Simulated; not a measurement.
## Geometry relaxation, with input and output: C₃H₆Al (charge +1) (part 2 of 2)

The same run, continued: C₃H₆Al, charge +1; RKS PBE-D4/def2-SVP.

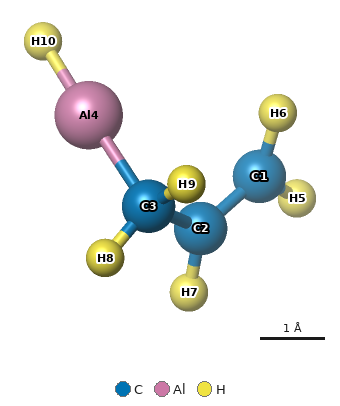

The geometry at step 15 of the log (ball-and-stick view, seen at a tilt; atoms are numbered from 1 in the order of the input).

Trajectory as extended XYZ, continued:
```
10
Properties=species:S:1:pos:R:3:forces:R:3 step=8 energy=-9784.17337
C    -0.9450    0.0808   -1.6033   -0.0920   0.0066  -0.1143
C    -0.3747   -0.8831   -0.8567    0.2582   0.0295   0.1145
C     0.6464   -0.5898    0.2062    0.3745   0.0075  -0.2907
Al    0.6401    0.7948    1.5529    0.2015   0.4840   0.2288
H    -1.5541   -0.1562   -2.4919   -0.0777   0.0307   0.1678
H    -0.7942    1.1527   -1.3674   -0.0088  -0.0420  -0.1622
H    -0.5445   -1.9538   -1.0831   -0.0240   0.1590   0.0905
H     1.1146   -1.4976    0.6597   -0.1015   0.1389  -0.0621
H     1.5064    0.0025   -0.2700   -0.1981  -0.3753   0.1037
H     1.3488    2.1399    2.1322   -0.3320  -0.4389  -0.0761
10
Properties=species:S:1:pos:R:3:forces:R:3 step=9 energy=-9784.25219
C    -0.9388    0.0898   -1.6268    0.1316  -0.1424   0.2746
C    -0.3354   -0.8516   -0.8652   -0.1617   0.6731  -0.0597
C     0.7363   -0.5753    0.1533   -0.9645  -0.1680   0.1381
Al    0.6608    0.7985    1.5251    0.2249   0.4622   0.1760
H    -1.6922   -0.1848   -2.3852    0.1189   0.0588   0.0518
H    -0.7083    1.1680   -1.5027   -0.0678  -0.1043  -0.1346
H    -0.6011   -1.9023   -1.0026   -0.0913  -0.3526   0.0370
H     1.1161   -1.4835    0.6350    0.1429  -0.4490   0.2553
H     1.6015   -0.1111   -0.3157    0.9714   0.4609  -0.5930
H     1.2048    2.1423    2.2635   -0.3044  -0.4386  -0.1455
10
Properties=species:S:1:pos:R:3:forces:R:3 step=10 energy=-9784.35317
C    -0.9407    0.1060   -1.6061    0.0665   0.1239   0.0421
C    -0.3515   -0.8256   -0.8367    0.1612   0.1784   0.1916
C     0.7994   -0.5792    0.1217   -0.5533  -0.0626  -0.0621
Al    0.7360    0.8125    1.4544   -0.0436   0.2598   0.1661
H    -1.7105   -0.1732   -2.3437    0.0084   0.0589   0.0773
H    -0.6621    1.1769   -1.5481   -0.0371  -0.0660  -0.1119
H    -0.6730   -1.8721   -0.9211   -0.0265  -0.1812   0.0546
H     1.1461   -1.4912    0.6370    0.0542  -0.2703   0.0894
H     1.6839   -0.1816   -0.4039    0.4900   0.0964  -0.4057
H     1.0162    2.1175    2.3252   -0.1198  -0.1372  -0.0413
10
Properties=species:S:1:pos:R:3:forces:R:3 step=11 energy=-9784.41970
C    -0.9232    0.1283   -1.5888   -0.1775   0.1490  -0.0477
C    -0.3422   -0.7992   -0.8090    0.0722  -0.1677   0.1522
C     0.8671   -0.5791    0.0847    0.3041  -0.1712  -0.3461
Al    0.7497    0.8351    1.3983    0.0191   0.2447   0.1485
H    -1.7650   -0.1464   -2.2529    0.1630   0.1011   0.1075
H    -0.5967    1.1896   -1.6102   -0.0214  -0.1553  -0.0592
H    -0.7164   -1.8443   -0.8340    0.0393   0.2165   0.0572
H     1.1616   -1.5099    0.6257   -0.0090   0.1164  -0.0241
H     1.7793   -0.2838   -0.5145   -0.2704  -0.1002   0.1797
H     0.8296    2.0998    2.3795   -0.1193  -0.2332  -0.1680
10
Properties=species:S:1:pos:R:3:forces:R:3 step=12 energy=-9784.46804
C    -0.9241    0.1567   -1.5440    0.1329   0.2048  -0.2597
C    -0.3334   -0.7822   -0.7810   -0.0340  -0.1486   0.2590
C     0.9304   -0.5981    0.0451    0.2694  -0.1471  -0.2606
Al    0.7802    0.8307    1.3405   -0.1417   0.2899   0.2188
H    -1.7905   -0.1034   -2.1807    0.0798   0.1130   0.1736
H    -0.5203    1.1909   -1.6535   -0.1334  -0.2631   0.0510
H    -0.7721   -1.8036   -0.7434    0.0914   0.2508   0.0339
H     1.2049   -1.5201    0.6098    0.0010   0.0813  -0.0590
H     1.8314   -0.3448   -0.5793   -0.2307  -0.0860   0.1065
H     0.6375    2.0638    2.3652   -0.0347  -0.2951  -0.2634
10
Properties=species:S:1:pos:R:3:forces:R:3 step=13 energy=-9784.52873
C    -0.8766    0.1726   -1.5373   -0.3274   0.2419   0.0749
C    -0.3188   -0.7680   -0.7471    0.0352  -0.1797   0.1043
C     0.9900   -0.6246    0.0108    0.1361  -0.0594  -0.0168
Al    0.7569    0.8213    1.2830   -0.1195   0.0206   0.0038
H    -1.8278   -0.0353   -2.0725    0.3235   0.0921   0.1055
H    -0.4497    1.1935   -1.6632   -0.0124  -0.2552  -0.0846
H    -0.8189   -1.7575   -0.6498    0.1081   0.2650   0.0199
H     1.2548   -1.5364    0.5923    0.0182   0.0338  -0.0790
H     1.8715   -0.3877   -0.6335   -0.1136  -0.0457   0.0133
H     0.4626    2.0122    2.2961   -0.0483  -0.1133  -0.1415
10
Properties=species:S:1:pos:R:3:forces:R:3 step=14 energy=-9784.59622
C    -0.8547    0.2073   -1.4826   -0.2933   0.1655   0.1079
C    -0.3113   -0.7590   -0.7071    0.1193  -0.1715   0.0608
C     1.0345   -0.6608   -0.0134    0.3533  -0.0651   0.1152
Al    0.6913    0.7932    1.2159   -0.0882  -0.0672  -0.0864
H    -1.8356    0.0460   -1.9742    0.2414   0.0829   0.0962
H    -0.3721    1.1931   -1.6584    0.0208  -0.1836  -0.0743
H    -0.8594   -1.7168   -0.5703    0.0909   0.2335   0.0074
H     1.3424   -1.5686    0.5500   -0.1804  -0.0219  -0.0121
H     1.9095   -0.4280   -0.6653   -0.1898   0.0934  -0.1063
H     0.2993    1.9837    2.1841   -0.0739  -0.0662  -0.1084
10
Properties=species:S:1:pos:R:3:forces:R:3 step=15 energy=-9784.68286
C    -0.8369    0.2475   -1.4083   -0.0274   0.1825  -0.1568
C    -0.2879   -0.7430   -0.6607   -0.0258  -0.1700   0.0300
C     1.0885   -0.6883   -0.0266    0.2852  -0.2754  -0.0694
Al    0.6317    0.7494    1.1461   -0.2032   0.2099   0.0633
H    -1.8342    0.1148   -1.8745    0.1876   0.1193   0.1837
H    -0.2870    1.1803   -1.6792   -0.1114  -0.2153   0.0809
H    -0.8755   -1.6703   -0.4895    0.0679   0.1945   0.0473
H     1.3770   -1.6095    0.5218   -0.0320   0.0173  -0.0751
H     1.9206   -0.4293   -0.7205   -0.0911   0.0103  -0.0021
H     0.1476    1.9383    2.0702   -0.0498  -0.0731  -0.1017
10
Properties=species:S:1:pos:R:3:forces:R:3 step=16 energy=-9784.76011
C    -0.7996    0.2738   -1.3534    0.0270   0.2825   0.0235
C    -0.2537   -0.7515   -0.6405    0.0406  -0.0793   0.1485
C     1.1470   -0.7433   -0.0543   -0.2354   0.3218   0.2372
Al    0.5271    0.7472    1.0694    0.0662  -0.5070  -0.5413
H    -1.8354    0.2128   -1.7414    0.1809   0.0753   0.1375
H    -0.2117    1.1736   -1.6591   -0.1050  -0.2183   0.0394
H    -0.8955   -1.6281   -0.4119    0.0984   0.0884  -0.0048
H     1.4304   -1.6700    0.4793    0.0172   0.0204  -0.0114
H     1.9482   -0.4532   -0.7685   -0.0275   0.0336   0.0453
H    -0.0129    1.9289    1.9592   -0.0624  -0.0173  -0.0738
10
Properties=species:S:1:pos:R:3:forces:R:3 step=17 energy=-9784.85679
C    -0.7719    0.3113   -1.2895   -0.0144  -0.3886   0.5252
C    -0.2294   -0.7500   -0.6154    0.1990  -0.1585  -0.1196
C     1.1816   -0.7713   -0.0579   -0.3696  -0.0461  -0.0689
Al    0.4416    0.6938    0.9374   -0.1895   0.2268  -0.0367
H    -1.8181    0.3096   -1.6149   -0.1975   0.0276   0.0064
H    -0.1662    1.1558   -1.6203    0.3936   0.5340  -0.2362
H    -0.8978   -1.5909   -0.3621   -0.0231  -0.1125   0.0568
H     1.4669   -1.6950    0.4680    0.0637  -0.1080   0.0118
H     1.9607   -0.4489   -0.7732    0.1312   0.0449  -0.0796
H    -0.1235    1.8758    1.8066    0.0066  -0.0195  -0.0591
10
Properties=species:S:1:pos:R:3:forces:R:3 step=18 energy=-9784.91377
C    -0.7442    0.3427   -1.1939   -0.0822   0.3404  -0.0014
C    -0.1961   -0.7889   -0.6226    0.1259  -0.4506  -0.2266
C     1.2059   -0.8173   -0.0681   -0.4020  -0.1185  -0.2167
Al    0.3227    0.6794    0.8016    0.0494   0.4761   0.1617
H    -1.8265    0.4098   -1.4530    0.4582  -0.0055   0.0483
H    -0.0895    1.1925   -1.5594   -0.3015  -0.3790   0.1794
H    -0.8926   -1.6128   -0.3484    0.1522   0.0555  -0.0711
H     1.5034   -1.7433    0.4563    0.0153   0.0741  -0.0552
H     1.9887   -0.4532   -0.7750   -0.0707  -0.0103   0.1442
H    -0.2280    1.8812    1.6412    0.0555   0.0179   0.0374
10
Properties=species:S:1:pos:R:3:forces:R:3 step=19 energy=-9784.96493
C    -0.7527    0.3437   -1.1459   -0.2114   0.0191  -0.1045
C    -0.1829   -0.8252   -0.6720   -0.1104  -0.0409   0.3214
C     1.1759   -0.8284   -0.0697    0.0628  -0.0406  -0.0499
Al    0.3078    0.7192    0.7652   -0.0642   0.0651  -0.0947
H    -1.8202    0.4061   -1.4264    0.1725   0.0326  -0.0304
H    -0.1099    1.1905   -1.4971   -0.0079  -0.0071   0.0471
H    -0.8616   -1.6700   -0.4316    0.0601  -0.0159  -0.1350
H     1.4766   -1.7447    0.4662    0.0614   0.0288  -0.0444
H     1.9859   -0.4417   -0.7308   -0.0214  -0.0344   0.0576
H    -0.1751    1.9407    1.6210    0.0583  -0.0068   0.0327
10
Properties=species:S:1:pos:R:3:forces:R:3 step=20 energy=-9784.97828
C    -0.7680    0.3391   -1.1266   -0.0873  -0.2991   0.0854
C    -0.1951   -0.8381   -0.6559   -0.0323  -0.0080  -0.1100
C     1.1623   -0.8316   -0.0630   -0.0535   0.1297   0.0826
Al    0.2829    0.7467    0.7417    0.0017  -0.0538  -0.0047
H    -1.8129    0.3964   -1.4672    0.0061   0.0532   0.0040
H    -0.1187    1.1909   -1.4425    0.1026   0.1019  -0.0439
H    -0.8513   -1.7194   -0.4911    0.0412   0.1160   0.0020
H     1.4862   -1.7405    0.4697    0.0091   0.0119   0.0179
H     1.9691   -0.4330   -0.7187   -0.0285  -0.0039  -0.0185
H    -0.1109    1.9797    1.6322    0.0410  -0.0479  -0.0149
10
Properties=species:S:1:pos:R:3:forces:R:3 step=21 energy=-9784.98182
C    -0.7695    0.3306   -1.1341   -0.0745  -0.0295   0.0106
C    -0.1970   -0.8422   -0.6621    0.0107  -0.0422   0.0046
C     1.1563   -0.8230   -0.0595    0.0256   0.0055   0.0419
Al    0.2735    0.7427    0.7388   -0.0013   0.0177   0.0045
H    -1.8138    0.3965   -1.4749    0.0095   0.0272  -0.0102
H    -0.1142    1.1852   -1.4456    0.0222   0.0129  -0.0149
H    -0.8531   -1.7197   -0.4924    0.0141   0.0309  -0.0074
H     1.4877   -1.7250    0.4805   -0.0022  -0.0027  -0.0096
H     1.9601   -0.4250   -0.7187   -0.0070   0.0000  -0.0117
H    -0.0863    1.9700    1.6467    0.0029  -0.0199  -0.0076
10
Properties=species:S:1:pos:R:3:forces:R:3 step=22 energy=-9784.98215
C    -0.7708    0.3298   -1.1337   -0.0103  -0.0042  -0.0035
C    -0.1971   -0.8427   -0.6607    0.0110  -0.0028   0.0037
C     1.1566   -0.8211   -0.0575    0.0017  -0.0041   0.0023
Al    0.2726    0.7448    0.7375   -0.0002   0.0059  -0.0034
H    -1.8137    0.3999   -1.4778    0.0018   0.0089  -0.0017
H    -0.1114    1.1809   -1.4507    0.0023  -0.0032   0.0048
H    -0.8531   -1.7186   -0.4897   -0.0035  -0.0036   0.0013
H     1.4895   -1.7238    0.4805   -0.0014  -0.0005  -0.0020
H     1.9575   -0.4246   -0.7212    0.0002   0.0035  -0.0029
H    -0.0863    1.9655    1.6520   -0.0017   0.0000   0.0014
```

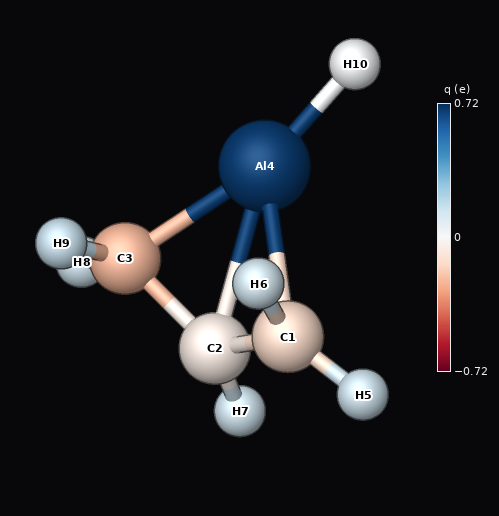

Mulliken charges, as the colour of each atom (ball-and-stick view, seen at a tilt; atoms are numbered from 1 in the order of the input). By element: C −0.23 to −0.05, Al +0.68 and H +0.02 to +0.16 e.

This output came from the following input.

The input:
```yaml
crystal:
  periodic: [false, false, false]
  atoms:
    - {symbol: C, position_ang: [-0.760824, 0.116934, -1.480669]}
    - {symbol: C, position_ang: [-0.085491, -0.875412, -0.829719]}
    - {symbol: C, position_ang: [0.448611, -0.647968, 0.439204]}
    - {symbol: Al, position_ang: [0.484209, 0.932108, 1.695443]}
    - {symbol: H, position_ang: [-1.185582, -0.033725, -2.469310]}
    - {symbol: H, position_ang: [-0.900907, 1.099038, -1.036882]}
    - {symbol: H, position_ang: [0.028327, -1.840487, -1.315510]}
    - {symbol: H, position_ang: [0.964193, -1.530882, 0.839079]}
    - {symbol: H, position_ang: [0.308424, 0.027701, -0.438801]}
    - {symbol: H, position_ang: [1.742899, 1.842772, 1.475864]}
basis:
  gaussian: {orbitals: def2-SVP}
total_charge: 1
hamiltonian: {xc: pbe, dispersion: d4}
relax: {f_tol: 0.03, max_steps: 250}
```

Command:
```bash
dft run in.yaml --threads 2 --pin off --events-out ev --progress --plain --max-ram 4352MiB
```

Results in brief:

```csv
quantity,value
outcome,converged
total energy,−9784.9822 eV
mean-field energy,−9784.8313 eV
dispersion energy,−0.1509 eV
SCF solution under orbital rotations,stable
largest force (length of the vector) at the end,0.012 eV/Å
hardware,"2 CPU threads, shared host"
wall time,25 s (CPU time 46 s)
peak memory,0.15 GiB
```

Hardware: 2 threads of Intel Xeon at 2.3 GHz. The machine was shared, and the program was a development build.
